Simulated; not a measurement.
# The potential across Au(533)

A slab of Au(533) between vacuum on both sides (PBE, 22 × 8 k-points in the plane). The curve is the electrostatic potential energy of an electron, averaged over planes parallel to the surface; zero is the Fermi level.

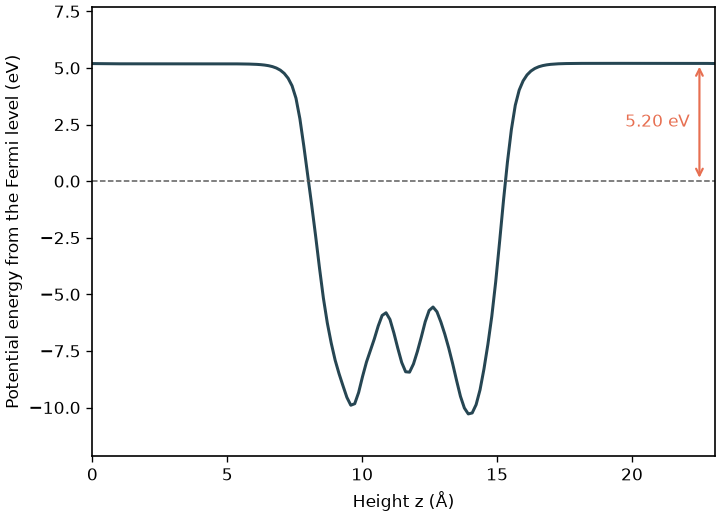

Away from the slab the potential is flat, and its height above the Fermi level is the work function: 5.20 eV on the upper face and 5.18 eV on the lower one. Near the atoms the curve depends on how their cores are smoothed; only its flat parts count here.

Unless a measurement is named, the values are calculated.

Cost of the run (SCF and DOS, PBE, Au, 11 atoms, k-mesh 22×8×1, cutoff 420 eV): 5.5 min of wall time on 4 threads of Arm Neoverse V2, shared host.
